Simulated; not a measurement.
Si2NH7: single-point calculation

Si2NH7, computed with HF/def2-mTZVPP, RHF.

The geometry comes from this level: PBE0-D4/def2-TZVP.

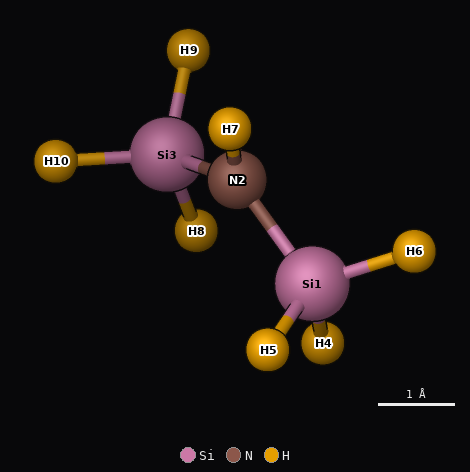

*The input geometry (ball-and-stick view, seen at a tilt; atoms are numbered from 1 in the order of the input).*

## Input file
```yaml
crystal:
  periodic: [false, false, false]
  atoms:
    - symbol: Si
      position_ang: [-1.042800, 0.758390, -0.879990]
    - symbol: N
      position_ang: [0.119990, 0.500410, 0.368670]
    - symbol: Si
      position_ang: [0.995830, -0.935260, 0.755390]
    - symbol: H
      position_ang: [-1.373610, -0.567260, -1.458240]
    - symbol: H
      position_ang: [-0.532280, 1.645360, -1.962590]
    - symbol: H
      position_ang: [-2.274280, 1.393560, -0.336440]
    - symbol: H
      position_ang: [0.361990, 1.317290, 0.912940]
    - symbol: H
      position_ang: [0.403090, -2.042290, -0.034740]
    - symbol: H
      position_ang: [0.897240, -1.243020, 2.208320]
    - symbol: H
      position_ang: [2.444830, -0.827180, 0.426680]
basis:
  gaussian:
    orbitals: def2-mTZVPP
hamiltonian:
  xc: hf
accuracy: high
output: {orbitals: {seedname: orbitals}}
```

Command:
```bash
dft run molecule.yaml --threads 1 --pin off --max-ram 3480MiB --events-out events.jsonl --progress --plain --runs-dir runs
```

## Log
```
Functional definition: HF
  name "HF"
  exchange = exact_x
  correlation = 0
2349 factors; integrals over basis functions are off by at most 3.9e-9 eV
mean field evaluation 1: about -17316.4220 eV, gradient 3.4e1 eV
mean field evaluation 2: about -17316.4304 eV, gradient 3.4e1 eV
mean field evaluation 4: about -17319.0452 eV, gradient 3.1e0 eV
mean field evaluation 8: about -17319.0800 eV, gradient 3.9e-4 eV
mean field -17319.07998294 eV, -636.4644500789 hartree, gradient 2.1e-8 eV, S^2 0.000000; 0 other end points of the search recorded, 0 dependent functions left out
reference -17319.07998294 eV, -636.4644500789 hartree; 21, 21 occupied and 92, 92 virtual orbitals, 2349 factors
Total energy: -17319.07998294 eV, -636.4644500789 hartree
```

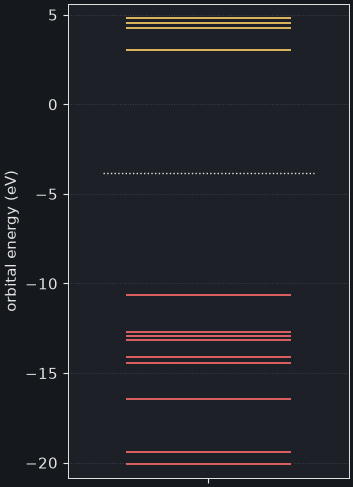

*Orbital energies near the frontier; the dotted line parts filled from empty levels, and levels within 0.02 eV of each other stand side by side.*

Highest filled −10.66 eV, lowest empty 3.01 eV, 13.67 eV apart.

## Key numbers

| quantity | value |
| --- | --- |
| outcome | converged |
| total energy | −636.464450 hartree |
| basis functions | 113 |
| SCF solution under orbital rotations | stable |
| HOMO | −10.66 eV |
| LUMO | 3.01 eV |
| hardware | 1 thread of Arm Neoverse V2, 24 GiB of memory available, shared host |
| wall time | 3.9 s |
| peak memory | 0.35 GiB |
